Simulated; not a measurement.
# What passes: naphthalenedithiol-26 between two carbon chains

The transmission of naphthalenedithiol-26 between two carbon chains, at zero bias (PBE). The grey steps count the channels that the perfect lead has open at each energy, the most that could pass. Both spins are treated alike.

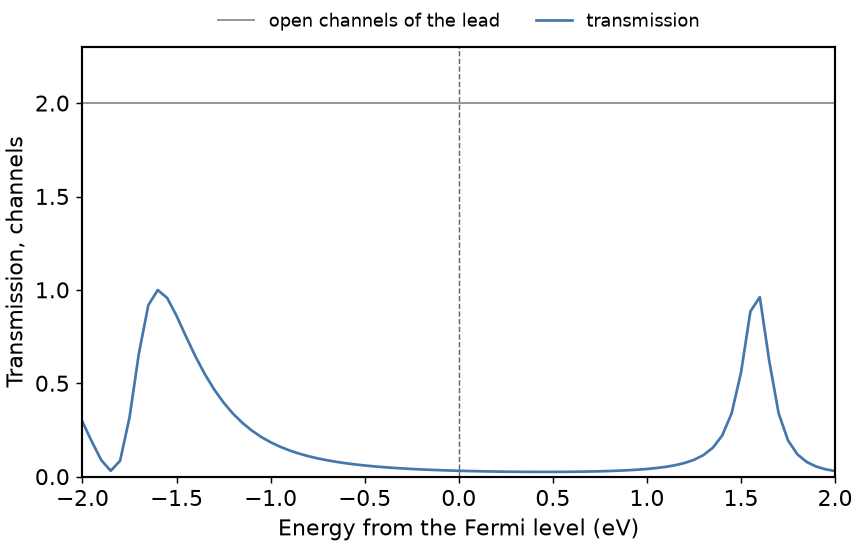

At the Fermi level the lead offers two channels for each spin, of which 0.0325 gets through. That makes a conductance of 0.0325 G₀ (G₀ = 2e²/h). Within this window the smallest share passes near 0.5 eV: 0.027 of two channels. Semilocal functionals put molecular levels too close to the Fermi level, which as a rule makes such conductances too large.

Unless a measurement is named, the values are calculated.

Measured cost: 2.3 h on 2 threads of Intel Xeon at 2.50GHz (Skylake/Cascade Lake), shared host (SCF and transmission, PBE, H3C13S, 34 atoms, k-mesh 1×1×3, cutoff 420 eV).
